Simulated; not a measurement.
# BH₄NOSi (SMILES N[SiH]1BO1): what the fields show

Input file:

```
crystal:
  periodic: [false, false, false]
  atoms:
    - { symbol: "N", position_ang: [-0.9124, 1.2546, 0.1701] }
    - { symbol: Si, position_ang: [0.5538, 0.3488, 0.1437] }
    - { symbol: B, position_ang: [0.3961, -1.4055, -0.8054] }
    - { symbol: O, position_ang: [0.3098, -1.2012, 0.6452] }
    - { symbol: H, position_ang: [-0.90328, 1.95152, 0.93455] }
    - { symbol: H, position_ang: [-1.01648, 1.8313, -0.71543] }
    - { symbol: H, position_ang: [1.6927, 0.8561, 0.9738] }
    - { symbol: H, position_ang: [1.0551, -1.932, -1.6674] }
basis:
  gaussian: { orbitals: def2-SVP }
hamiltonian:
  xc: blyp
  dispersion: d4
relax:
  f_tol: 0.015
  max_steps: 40
output:
  orbitals: {}
```

Run with:

```sh
dft run input.yaml --threads 1 --pin off --max-ram 2048MiB --backend cpu --events-out ev --progress --plain --runs-dir out
```

The fields are those of the run's last geometry, not of the input's.

The calculation used RKS BLYP-D4/def2-SVP.

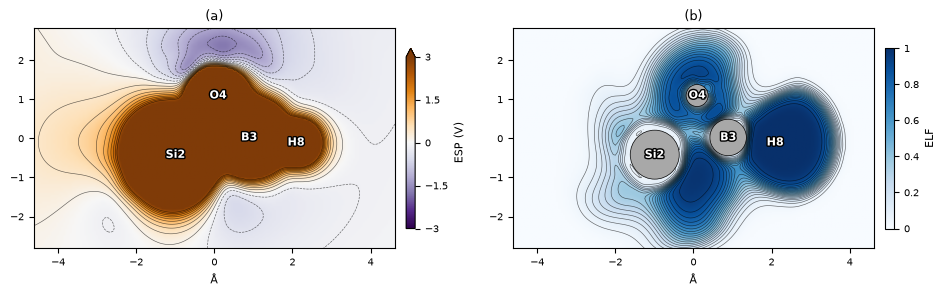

Figure 1. (a) molecular electrostatic potential; (b) ELF on the plane of atoms Si2, B3 and H8. Grey discs cover the atomic cores in the ELF map.

Question: Interpret the plot.

Answer:
- Atoms in the plane: Si, B, O and H.
- B–O (1.34 Å): the ELF peaks at about 0.90 between the atoms: a short, strongly polar bond.
- Si–O (1.86 Å): the ELF peaks at about 0.80 between the atoms, as expected for a shared but strongly polarised pair.
- Si–B (1.93 Å): the ELF peaks at about 0.75 between the atoms: a shared electron pair.
- B–H (1.21 Å): the ELF climbs to about 1 towards the hydrogen, as it does in any bond to H: an ordinary covalent bond to hydrogen.
- The ELF also peaks beside O4, away from the bonds: lone-pair regions.
- In this plane, outside the dense part of the molecule, the potential is most negative (−1.7 V) near O4.

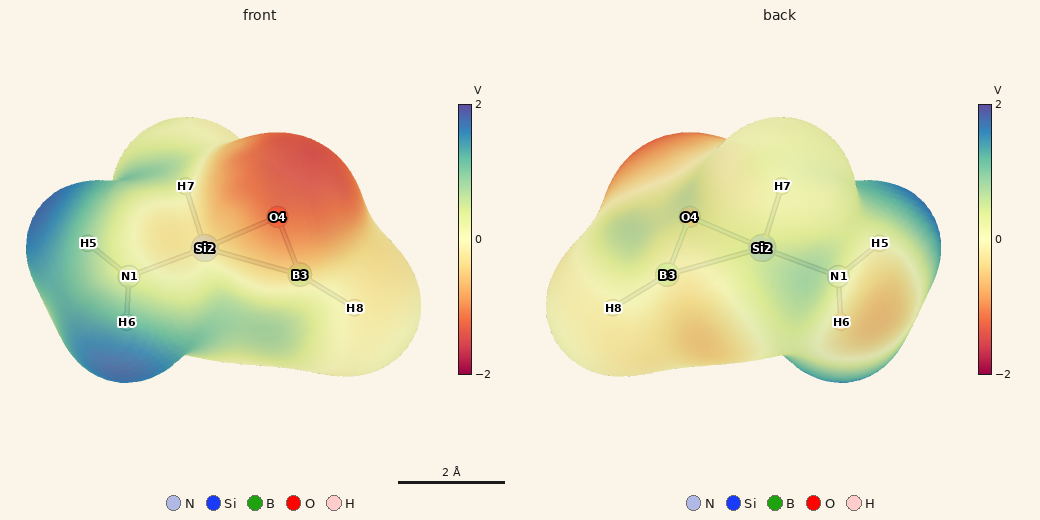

Figure 2. The molecular electrostatic potential painted on the density surface at 0.002 e/bohr³, seen from the front and from behind; the colour scale runs from red (negative) to blue (positive).

Question: Describe the electrostatic potential map.

Answer: The most negative region (about −1.4 V, or −32 kcal/mol for a unit charge) lies over O4, the most positive (about +1.8 V, or +42 kcal/mol for a unit charge) over H5 and H6. O4 is a likely acceptor of a hydrogen bond.

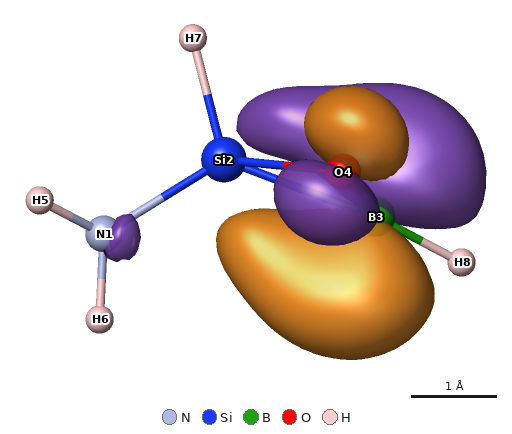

Figure 3. The LUMO at ±0.15 Å⁻³ᐟ² (orange and purple are the two phases), seen across its widest extent.

Question: What is the character of this orbital?

Answer: By Hirshfeld shares it lies mainly on B3 (about 50 %), O4 (about 25 %) and Si2 (about 15 %). Its energy is −1.36 eV.

The BLYP-D4/def2-SVP relaxation behind this (8 atoms in its input) needed 32 s of wall time on one thread of Intel Xeon at 2.7 GHz, with a peak memory of 0.16 GiB. The host was shared, and the program was a development build.
